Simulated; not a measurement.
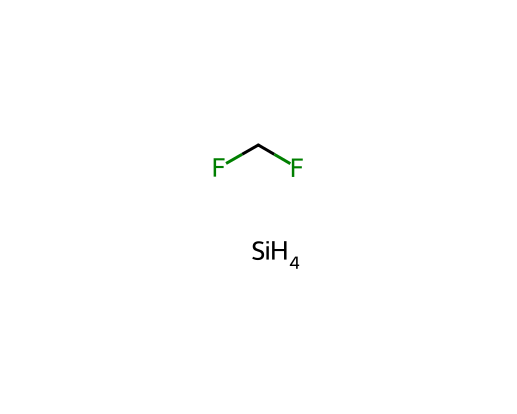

Simulated data, not a measurement (program: the program).

2D structure.

Give its SMILES.

Answer. FCF.[SiH4]

Give the formula, hydrogens included.

Answer. CH6F2Si.

An optimisation with PBE0-D4/def2-TZVP gave a structure of which point group?

Answer. C1.

Cost: the PBE0-D4/def2-TZVP relaxation behind this (10 atoms in its input) needed 68 s of wall time on 4 threads of Intel Xeon Platinum 8581C. The host was shared, and the program was a development build.
